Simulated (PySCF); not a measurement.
## Run report: C₃H₉ClOSi, excited-state calculation

C₃H₉ClOSi (chloro-methoxy-dimethylsilane), SMILES CO[Si](C)(C)Cl, computed with TDDFT PBE0/def2-SVPD, vertical, gas phase, core orbitals frozen in the response (PySCF 2.14.0).

The geometry comes from this level: GFN2-xTB.

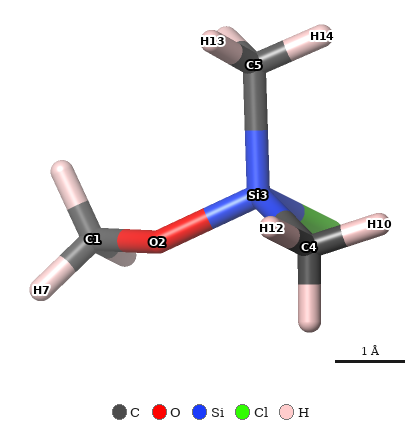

*The structure (stick view, seen at a tilt; atoms are numbered from 1 in the order of the input).*

Bond lengths as drawn: Cl–Si 2.04 Å, C–H 1.08 to 1.09 Å, C–O 1.40 Å, C–Si 1.89 to 1.90 Å and O–Si 1.63 Å.

## The input
```
{"job": {"kind": "uv", "xc": "PBE0", "basis": "def2-SVPD", "nstates": 6, "ntriplets": 2}, "charge": 0, "multiplicity": 1}
C      2.294420    -0.014978    -0.482287
O      1.008951    -0.573480    -0.452997
Si    -0.295898    -0.129805     0.410901
C     -1.519997    -1.537913     0.099544
C     -0.969788     1.585062    -0.072436
Cl     0.227813    -0.035269     2.382629
H      2.941837    -0.703130    -1.025594
H      2.281469     0.950299    -0.993036
H      2.679340     0.124397     0.530131
H     -2.424893    -1.394610     0.680587
H     -1.098083    -2.499901     0.372746
H     -1.801274    -1.586138    -0.946616
H     -1.193900     1.627523    -1.134432
H     -1.882574     1.823698     0.464474
H     -0.251838     2.372233     0.144473
```

The first line tells a small driver script what to run in PySCF; the rest is the geometry in Å.

Hardware: 1 CPU thread, shared host.

Launched with:
```bash
OMP_NUM_THREADS=1 python <driver script> task.json out
```

## Output
```
coarse grid: 13176 points
cycle   1  E = -943.6892922666  dE =  4.241e-01  |g| = 6.961e-01  |ddm| = 5.217e+00
cycle   2  E = -943.5869731437  dE =  1.023e-01  |g| = 1.011e+00  |ddm| = 1.763e+00
cycle   3  E = -943.7881786044  dE = -2.012e-01  |g| = 1.388e-01  |ddm| = 1.026e+00
cycle   4  E = -943.7922963589  dE = -4.118e-03  |g| = 2.641e-02  |ddm| = 1.909e-01
cycle   5  E = -943.7924608705  dE = -1.645e-04  |g| = 6.316e-03  |ddm| = 4.093e-02
cycle   6  E = -943.7924710983  dE = -1.023e-05  |g| = 1.352e-03  |ddm| = 1.313e-02
cycle   7  E = -943.7924715458  dE = -4.475e-07  |g| = 2.889e-04  |ddm| = 2.760e-03
final grid: 116856 points
cycle   8  E = -943.9057937109  dE = -2.458e-05  |g| = 9.903e-03  |ddm| = 8.636e-02
cycle   9  E = -943.9057769987  dE =  1.671e-05  |g| = 1.364e-02  |ddm| = 2.384e-02
cycle  10  E = -943.9058146240  dE = -3.763e-05  |g| = 1.606e-03  |ddm| = 1.345e-02
cycle  11  E = -943.9058151798  dE = -5.558e-07  |g| = 1.003e-04  |ddm| = 1.629e-03
cycle  12  E = -943.9058151819  dE = -2.090e-09  |g| = 5.500e-05  |ddm| = 2.917e-04
cycle  13  E = -943.9058151827  dE = -8.170e-10  |g| = 1.001e-05  |ddm| = 1.140e-04
```

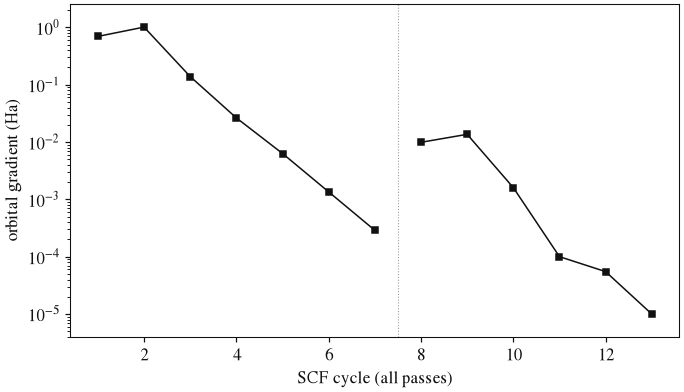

*Convergence of the self-consistent field: orbital gradient against the SCF cycle. The dotted line marks the change from a coarse to the final integration grid.*

The first 7 cycles use a coarse grid, the final grid takes over at cycle 8, and the field converges after 13 cycles in all.

```
converged SCF energy = -943.9058151827

Static polarisability (au): isotropic 78.689, principal 75.960 78.654 81.452

Singlet excitations
state   eV       nm        f      main configurations
  1   7.4463    166.5   0.02901   H->L 0.96
  2   7.8695    157.6   0.04341   H-1->L 0.91
  3   8.1542    152.0   0.00867   H->L+2 0.63, H->L+1 0.17
  4   8.2139    150.9   0.07100   H->L+1 0.55, H-2->L 0.31
  5   8.3678    148.2   0.00325   H-2->L 0.55, H->L+1 0.21, H->L+2 0.17
  6   8.3886    147.8   0.00492   H->L+4 0.52, H->L+3 0.27

Triplet excitations (Tamm-Dancoff, eV): 7.2860 7.6767
```

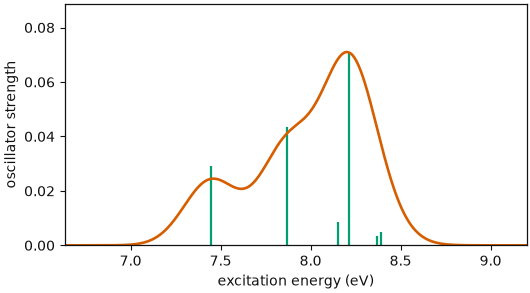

*Computed excitations as sticks (degenerate states added up, dark ones marked on the axis), with a Gaussian envelope of 0.35 eV full width at half maximum, scaled to the tallest.*

Of the 6 states the lowest lies at 7.45 eV (f = 0.029); the strongest line is at 8.21 eV, or 151 nm (f = 0.071).

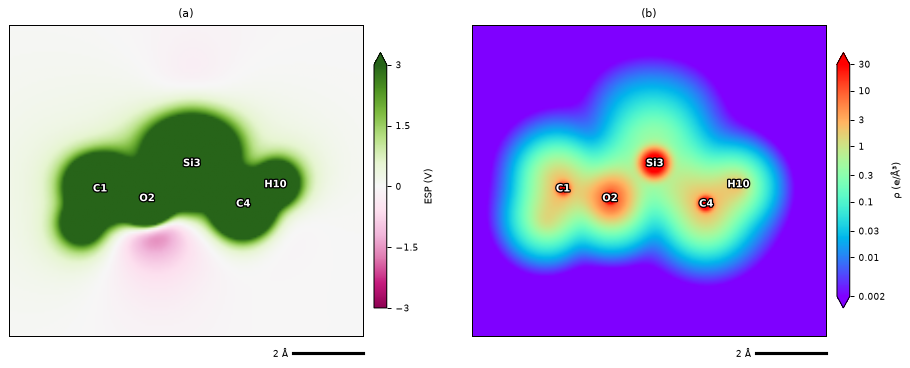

*(a) electrostatic potential; (b) electron density on the plane of atoms O2, Si3 and C4.*

The section cuts through C, O, Si and H sites. C–O (1.40 Å): ρ at the midpoint is about 2.1 e/Å³, with its minimum of 1.7 e/Å³ about 0.5 Å from C. C–Si (1.89 Å): ρ is about 0.96 e/Å³ halfway. C–H (1.08 Å): ρ is about 1.9 e/Å³ halfway.

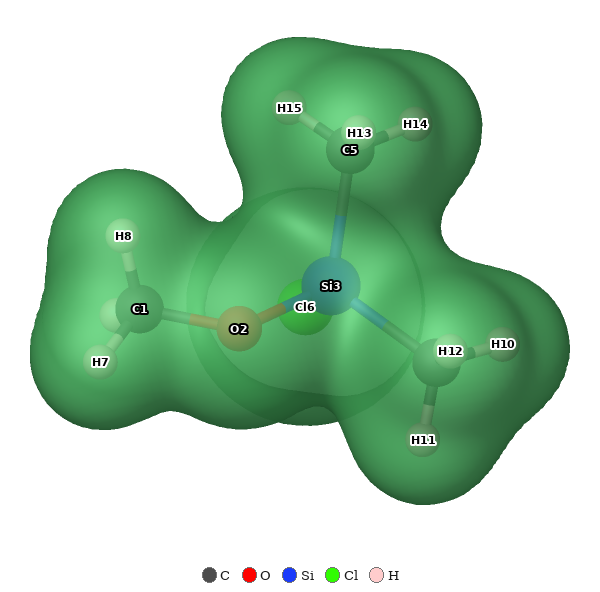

*Isosurface of the electron density at 0.05 e/Å³ (green), seen face on.*

At this value the surface is in one piece. On the grid the lowest density along these lines, outside the cores, is 1.7 e/Å³ (C–O, 1.40 Å), 0.97 e/Å³ (Si–O, 1.63 Å), 0.81 e/Å³ (C–Si, 1.89 Å) and 0.63 e/Å³ (Si–Cl, 2.04 Å).

## Summary

| quantity | value |
| --- | --- |
| outcome | converged |
| total energy | −943.905815 hartree |
| HOMO | −8.14 eV |
| LUMO | 0.39 eV |
| dipole moment | 1.59 D |
| mean polarisability | 78.69 a.u. |
| lowest singlet excitation | 7.45 eV |
| wall time | 55 s |
| peak memory | 0.85 GiB |

Hardware: one thread of Arm Neoverse N1. The machine was shared with other jobs.
